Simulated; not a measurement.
**A ladder of methods for GeF2 (SMILES [F][Ge][F])**

GeF2 has 3 atoms, charge 0, and is taken as a singlet. As SMILES, `[F][Ge][F]`. Geometry: a GFN2-xTB relaxation, a rough one for these elements and not checked as a minimum.

```xyz
3

Ge    0.0045   -0.0079   -0.8123
F     1.3208   -0.0187    0.4151
F    -1.3253    0.0267    0.3972
```

Each level gives the energy change with the Ge1–F3 bond stretched from 1.798 to 3.596 Å (eV). The values are calculated.

```
                        level                    kind  program  value (eV)  less FCI/STO-3G  CPU time (all runs)
       HF/STO-3G (restricted)            Hartree–Fock  unnamed        9.16            +5.15               0.51 s
     BLYP/STO-3G (restricted)                     GGA  unnamed        6.27            +2.26                 16 s
      PBE/STO-3G (restricted)                     GGA  unnamed        6.31            +2.30                 16 s
    B3LYP/STO-3G (restricted)           global hybrid  unnamed        7.08            +3.07                5.6 s
CAM-B3LYP/STO-3G (restricted)  range-separated hybrid  unnamed        7.81            +3.80                3.9 s
   B2PLYP/STO-3G (restricted)           double hybrid  unnamed        5.75            +1.74                4.4 s
      MP2/STO-3G (restricted)     perturbation theory  unnamed        4.96            +0.95                1.4 s
  CCSD(T)/STO-3G (restricted)   coupled cluster or CI  unnamed        3.90            -0.11                1.2 s
                   FCI/STO-3G      exact in the basis  unnamed        4.01             0.00                7.1 s
```

FCI/STO-3G is exact within its basis and frozen core, so for wave-function methods in that basis the difference is their error; functionals converge differently with the basis, so for them it is only a difference. A spin-restricted reference rises too steeply as a bond breaks; here HF/STO-3G, BLYP/STO-3G, PBE/STO-3G, B3LYP/STO-3G, CAM-B3LYP/STO-3G, B2PLYP/STO-3G, MP2/STO-3G lie well above the multireference or unrestricted value. All-electron rows without a relativistic Hamiltonian named are non-relativistic. The first shape isn't each level's own minimum. The values span 3.90 to 9.16 eV. All rows use very small basis sets, so none should be taken for the real molecule's value. In the correlated wave-function rows the outer d shell of Ge is correlated, in sets not made for it. In so small a basis fixed costs decide the times, and correlated methods can beat functionals. Times are those of the runs behind each value, whatever else they computed, on shared processors: orders of magnitude only.

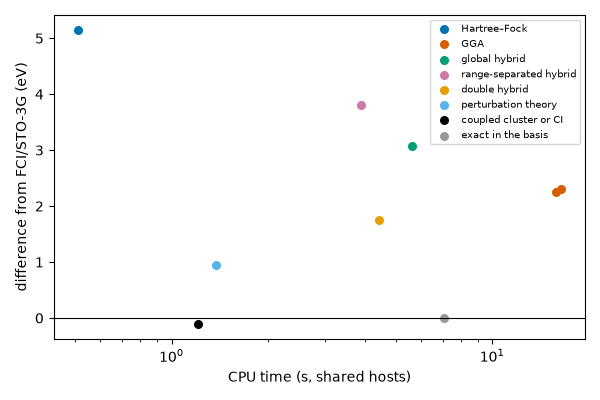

Difference from FCI/STO-3G against processor time, one point a level.

Cost: 18 timed runs behind this (inputs of 3 atoms) took 0.2 to 15 s of wall time each (median 1.5 s), on one thread of Arm Neoverse V1. Launch command of the longest: `dft run input.yaml --threads 1 --pin off --max-ram 2610MiB --events-out events.jsonl --progress --plain --runs-dir runs`. The hosts were shared, so the times are rough. The program was a development build.
